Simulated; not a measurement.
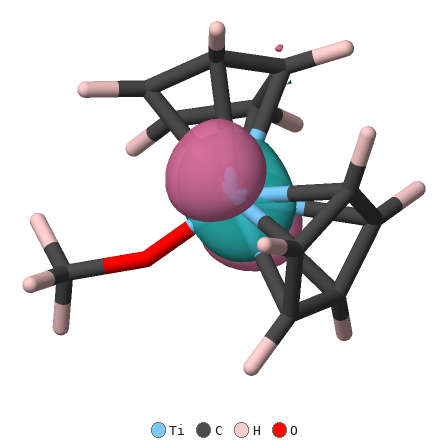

The picture shows: C11H13OTi (charge +1). The LUMO at ±0.15 Å⁻³ᐟ² (teal and pink are the two phases), seen at a tilt.

Geometry: r2SCAN-D4/def2-SVP.

Computed with RKS PBE0-D4/def2-TZVP.

```yaml
atoms:
  - { symbol: Ti, position_ang: [0.0123, -0.0039, -0.1110] }
  - { symbol: C, position_ang: [0.5214, 0.4939, 2.1170] }
  - { symbol: C, position_ang: [-0.0336, -0.8088, 2.0820] }
  - { symbol: C, position_ang: [-1.3848, -0.6990, 1.6359] }
  - { symbol: C, position_ang: [-1.6678, 0.6754, 1.4300] }
  - { symbol: C, position_ang: [-0.4839, 1.4118, 1.6904] }
  - { symbol: H, position_ang: [1.5446, 0.7517, 2.3952] }
  - { symbol: H, position_ang: [0.4834, -1.7374, 2.3296] }
  - { symbol: H, position_ang: [-2.0862, -1.5259, 1.5047] }
  - { symbol: H, position_ang: [-2.6207, 1.0914, 1.1038] }
  - { symbol: H, position_ang: [-0.3697, 2.4949, 1.6070] }
  - { symbol: C, position_ang: [0.1946, -0.0879, -2.4886] }
  - { symbol: C, position_ang: [-0.0113, 1.2578, -2.1027] }
  - { symbol: C, position_ang: [-1.3089, 1.3599, -1.5130] }
  - { symbol: C, position_ang: [-1.8900, 0.0661, -1.5186] }
  - { symbol: C, position_ang: [-0.9475, -0.8324, -2.1025] }
  - { symbol: H, position_ang: [1.1078, -0.4960, -2.9201] }
  - { symbol: H, position_ang: [0.6993, 2.0771, -2.2356] }
  - { symbol: H, position_ang: [-1.7748, 2.2764, -1.1491] }
  - { symbol: H, position_ang: [-2.8839, -0.1988, -1.1566] }
  - { symbol: H, position_ang: [-1.0863, -1.9077, -2.2389] }
  - { symbol: O, position_ang: [1.6625, -0.6596, -0.2250] }
  - { symbol: C, position_ang: [2.8373, -1.1489, 0.3584] }
  - { symbol: H, position_ang: [2.7697, -1.1767, 1.4610] }
  - { symbol: H, position_ang: [3.6836, -0.5065, 0.0643] }
  - { symbol: H, position_ang: [3.0330, -2.1667, -0.0175] }
```

**Describe this orbital and give its energy.**

It lies mainly on Ti1 (about 75 %). Its energy is −7.09 eV.

Timing: the PBE0-D4/def2-TZVP single point behind this (26 atoms in its input) took 7.5 s (wall time) on one NVIDIA H100 GPU, with 2 threads of AMD EPYC 7R13. The command was `dft run in.yaml --threads 2 --pin off --events-out ev --progress --plain --max-ram 32768MiB --backend cuda --devices 0, --max-vram 18GiB`. The host and GPU were shared with other jobs. The program was a development build.
